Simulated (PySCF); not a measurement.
# CH (SMILES [CH]) at ROCCSD(T)/cc-pVDZ

Aim: the energy change on altering one bond length of CH at ROCCSD(T)/cc-pVDZ, from 2 runs. The job is set up through a Python script.

The calculation is run with PySCF 2.14.0.

## (1) The structure to begin with

CH: 2 atoms, total charge 0, spin state doublet. As SMILES, `[CH]`. The coordinates come from a GFN2-xTB relaxation.

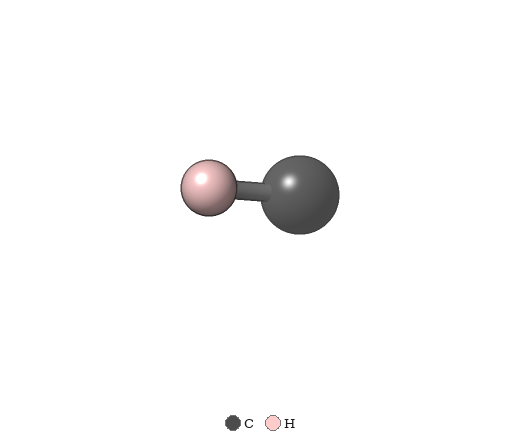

Viewed from a chosen angle; carbon dark grey, hydrogen pink.

## (2) The energy at ROCCSD(T)/cc-pVDZ

File run.py:

```python
from pyscf import gto, scf, cc

mol = gto.M(
    atom='''
C        0.000000       0.000000       0.000000
H        0.000000       0.000000       1.114340
''',
    spin=1,
    verbose=3,
    charge=0,
    basis='cc-pvdz',
    max_memory=1860,
)

calc0 = scf.ROHF(mol)
calc0.conv_tol = 1e-10
calc0.kernel()
if not calc0.converged:
    calc0 = calc0.newton().run(calc0.mo_coeff, calc0.mo_occ)

mycc = cc.CCSD(calc0, frozen=1)
mycc.kernel()
e_t = mycc.ccsd_t()
e_tot = mycc.e_tot + e_t
print('E = %.10f Eh' % e_tot)
```

Started as:

```bash
$ OMP_NUM_THREADS=1 python run.py
```

The log of the run:

```text
converged SCF energy = -38.2687750936287

WARN: RCCSD method does not support ROHF method. ROHF object is converted to UHF object and UCCSD method is called.

E(UCCSD) = -38.37769703061782  E_corr = -0.1089219369891658
UCCSD(T) correction = -0.00186489552036711
E = -38.3795619261 Eh
```

Run time: 0.78 s. Hardware: 1 thread of Arm Neoverse V2, shared host; peak memory 0.12 GiB.

## (3) The distorted shape, same level

File run.py:

```python
from pyscf import gto, scf, cc

mol = gto.M(
    atom=[
    ('C', (0.000000, 0.000000, -0.557160)),
    ('H', (0.000000, 0.000000, 1.114340)),
],
    verbose=3,
    spin=1,
    basis='cc-pvdz',
    max_memory=1860,
)

mf = scf.ROHF(mol)
mf.conv_tol = 1e-10
mf.kernel()
if not mf.converged:
    mf = mf.newton().run(mf.mo_coeff, mf.mo_occ)

mycc = cc.CCSD(mf, frozen=1)
mycc.kernel()
e_t = mycc.ccsd_t()
energy = mycc.e_tot + e_t
print('Final energy', energy)
```

Started as:

```bash
$ OMP_NUM_THREADS=1 python run.py
```

The log of the run:

```text
converged SCF energy = -38.195498167862

WARN: RCCSD method does not support ROHF method. ROHF object is converted to UHF object and UCCSD method is called.

E(UCCSD) = -38.32177359225112  E_corr = -0.1262754243890809
UCCSD(T) correction = -0.00327138205466029
Final energy -38.32504497430578
```

It took 0.8 s on 1 thread of Arm Neoverse V2, shared host; peak memory 0.12 GiB.

## (4) Summary of results

Level: ROCCSD(T)/cc-pVDZ, 1 core orbital frozen.

```
                                                         quantity         value
                                        first shape: total energy  -38.37956 Eh
                first shape: dipole moment (Hartree–Fock density)        1.62 D
          first shape: correlation energy (1 core orbital frozen)    -110.8 mEh
                                      first shape: (T) correction     -1.86 mEh
                   first shape: ⟨S²⟩ of the reference determinant         0.750
                                       first shape: T1 diagnostic         0.016
                                    distorted shape: total energy  -38.32504 Eh
            distorted shape: dipole moment (Hartree–Fock density)        0.25 D
      distorted shape: correlation energy (1 core orbital frozen)    -129.5 mEh
                                  distorted shape: (T) correction     -3.27 mEh
               distorted shape: ⟨S²⟩ of the reference determinant         0.750
                                   distorted shape: T1 diagnostic         0.029
energy change with the C1–H2 bond stretched from 1.114 to 1.671 Å      1.483 eV
```

What this shows: With the C1–H2 bond stretched from 1.114 to 1.671 Å the energy rises by 1.48 eV (143 kJ/mol). The first shape isn't relaxed at this level, so the change isn't measured from a minimum. The triples (first shape) make up 1.7 % of the correlation energy. The triples (distorted shape) make up 2.5 % of the correlation energy.
